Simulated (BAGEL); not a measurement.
**HF/6-31G(d) (density fitting with cc-pvqz-jkfit, spherical functions) run of C3H2O (2-cyclopropen-1-one)**

What is the vertical ionisation energy of C3H2O (2-cyclopropen-1-one) at HF/6-31G* (density fitting with cc-pvqz-jkfit, spherical functions)? 

The results are computed with BAGEL 1.2.2.

3 further runs of the same task are left out: 3 set aside as unsound or not needed.

**1. The structure to begin with**

C3H2O: 6 atoms, total charge 0, spin state singlet. As SMILES, `O=c1cc1`. The shape is that of a PBE0-D4/def2-TZVP optimisation.

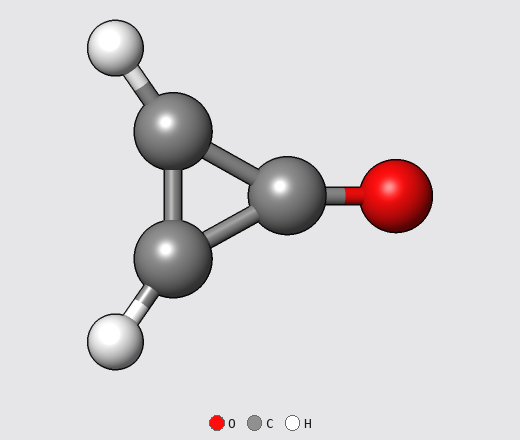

Viewed from a chosen angle; oxygen red, carbon grey, hydrogen white.

**2. A single-point energy at HF/6-31G(d) (density fitting with cc-pvqz-jkfit, spherical functions)**

job.json reads:

```json
{ "bagel": [

{
  "title": "molecule",
  "basis": "6-31gs.json",
  "df_basis": "cc-pvqz-jkfit",
  "angstrom": true,
  "geometry": [
    { "atom": "O", "xyz": [      -0.019410,      -1.860760,       0.851810 ] },
    { "atom": "C", "xyz": [      -0.008060,      -0.772930,       0.353820 ] },
    { "atom": "C", "xyz": [       0.589100,       0.229390,      -0.462270 ] },
    { "atom": "C", "xyz": [      -0.581400,       0.509900,       0.123850 ] },
    { "atom": "H", "xyz": [       1.361720,       0.623210,      -1.110520 ] },
    { "atom": "H", "xyz": [      -1.341940,       1.271190,       0.243330 ] }
  ]
},

{ "title": "hf" },

{ "title": "print", "file": "orbitals.molden", "orbitals": true }

]}
```

The basis set 6-31G* is read from a file made from the Basis Set Exchange's data (not shown).

Started as:

```console
$ BAGEL_NUM_THREADS=1 BAGEL job.json > job.out
```

What it wrote:

```text
* using 1 threads per process

  ===============================================================
  ===============================================================

  *** Geometry ***

  { "atom" : "O", "xyz" : [     -0.036680,     -3.516327,      1.609688 ] },
  { "atom" : "C", "xyz" : [     -0.015231,     -1.460626,      0.668623 ] },
  { "atom" : "C", "xyz" : [      1.113238,      0.433484,     -0.873564 ] },
  { "atom" : "C", "xyz" : [     -1.098687,      0.963571,      0.234043 ] },
  { "atom" : "H", "xyz" : [      2.573278,      1.177696,     -2.098579 ] },
  { "atom" : "H", "xyz" : [     -2.535899,      2.402201,      0.459827 ] },

  Number of auxiliary basis functions:      526

  Since a DF basis is specified, we compute 2- and 3-index integrals:
    o Being stored without compression. Storage requirement is 0.015 GB

  Number of basis functions:       60
  Number of electrons      :       28

    * METHOD: MOLECULE                             0.28

  *** RHF ***

  === Nuclear Repulsion ===
    96.0394629520

      * DIIS with orbital gradients will be used.

  === RHF iteration (6-31gs.json) ===
      0       -189.35228471          0.02448456           0.06
      1       -189.44699518          0.01857426           0.06
      2       -189.53015008          0.00275283           0.07
      3       -189.53238536          0.00073073           0.06
      4       -189.53257847          0.00019527           0.04
      5       -189.53261664          0.00008527           0.05
      6       -189.53262264          0.00003689           0.04
      7       -189.53262359          0.00000772           0.04
      8       -189.53262362          0.00000150           0.03
      9       -189.53262362          0.00000089           0.04
     10       -189.53262362          0.00000024           0.04
     11       -189.53262362          0.00000006           0.04
     12       -189.53262362          0.00000002           0.04
     13       -189.53262362          0.00000001           0.04
    * SCF iteration converged.

    * Permanent dipole moment:
           (   -0.017646,    -1.690440,     0.773842) a.u.

    * METHOD: HF                                   0.80

    * METHOD: PRINT                                0.01

  ===============================================================
```

It took 1.3 s on 1 thread of Arm Neoverse V1, shared host.

**3. The doublet cation at the same level**

job.json reads:

```json
{ "bagel" : [

{
  "title" : "molecule",
  "basis" : "6-31gs.json",
  "df_basis" : "cc-pvqz-jkfit",
  "angstrom" : true,
  "geometry" : [
    { "atom" : "O", "xyz" : [      -0.019410,      -1.860760,       0.851810 ] },
    { "atom" : "C", "xyz" : [      -0.008060,      -0.772930,       0.353820 ] },
    { "atom" : "C", "xyz" : [       0.589100,       0.229390,      -0.462270 ] },
    { "atom" : "C", "xyz" : [      -0.581400,       0.509900,       0.123850 ] },
    { "atom" : "H", "xyz" : [       1.361720,       0.623210,      -1.110520 ] },
    { "atom" : "H", "xyz" : [      -1.341940,       1.271190,       0.243330 ] }
  ]
},

{
  "title" : "uhf",
  "charge" : 1,
  "nopen" : 1
},

{
  "title" : "print",
  "file" : "orbitals.molden",
  "orbitals" : true
}

]}
```

The basis set 6-31G* is read from a file made from the Basis Set Exchange's data (not shown).

Started as:

```console
$ BAGEL_NUM_THREADS=1 BAGEL job.json > job.out
```

What it wrote:

```text
* using 1 threads per process

  ===============================================================
  ===============================================================

  *** Geometry ***

  { "atom" : "O", "xyz" : [     -0.036680,     -3.516327,      1.609688 ] },
  { "atom" : "C", "xyz" : [     -0.015231,     -1.460626,      0.668623 ] },
  { "atom" : "C", "xyz" : [      1.113238,      0.433484,     -0.873564 ] },
  { "atom" : "C", "xyz" : [     -1.098687,      0.963571,      0.234043 ] },
  { "atom" : "H", "xyz" : [      2.573278,      1.177696,     -2.098579 ] },
  { "atom" : "H", "xyz" : [     -2.535899,      2.402201,      0.459827 ] },

  Number of auxiliary basis functions:      526

  Since a DF basis is specified, we compute 2- and 3-index integrals:
    o Being stored without compression. Storage requirement is 0.015 GB

  Number of basis functions:       60
  Number of electrons      :       28

    * METHOD: MOLECULE                             0.28

  *** Open-shell HF ***

  === Nuclear Repulsion ===
    96.0394629520

      * DIIS with orbital gradients will be used.

  === UHF iteration (6-31gs.json) ===
      0       -188.97668187          0.05252189           0.08
      1       -189.03773019          0.05257908           0.11
      2       -189.07745374          0.04560029           0.08
      3       -189.20942510          0.00465857           0.08
      4       -189.22062667          0.00365852           0.08
      5       -189.22966128          0.00162914           0.10
      6       -189.23118611          0.00070485           0.14
      7       -189.23128475          0.00029043           0.13
      8       -189.23132727          0.00007490           0.09
      9       -189.23133726          0.00002684           0.13
     10       -189.23133967          0.00001134           0.11
     11       -189.23134049          0.00000716           0.09
     12       -189.23134081          0.00000367           0.11
     13       -189.23134090          0.00000166           0.11
     14       -189.23134092          0.00000068           0.12
     15       -189.23134092          0.00000032           0.10
     16       -189.23134092          0.00000018           0.10
     17       -189.23134092          0.00000009           0.10
     18       -189.23134092          0.00000003           0.11
     19       -189.23134092          0.00000002           0.10
     20       -189.23134092          0.00000001           0.09
     21       -189.23134092          0.00000001           0.08
    * SCF iteration converged.

    * S^2 (UHF) is 0.7760

    * Permanent dipole moment:
           (   -0.012614,    -1.208235,     0.553099) a.u.

    * METHOD: UHF                                  2.34

    * METHOD: PRINT                                0.01

  ===============================================================
```

It took 2.8 s on 1 thread of Arm Neoverse V1, shared host.

**4. What came out**

At HF/6-31G* (density fitting with cc-pvqz-jkfit, spherical functions):

| quantity | value |
| --- | --- |
| singlet C3H2O: total energy | -189.53262 Eh |
| singlet C3H2O: dipole moment | 4.73 D |
| singlet C3H2O: HOMO energy | -10.51 eV |
| singlet C3H2O: LUMO energy | 3.45 eV |
| singlet C3H2O: HOMO–LUMO gap | 13.96 eV |
| doublet cation: total energy | -189.23134 Eh |
| doublet cation: ⟨S²⟩ | 0.776 |
| vertical ionisation energy (to the doublet cation) | 8.198 eV |

**Reading.** Removing an electron at fixed nuclei costs 8.20 eV (791 kJ/mol). −ε(HOMO) before ionisation, 10.51 eV, is 2.32 eV above this ionisation energy.
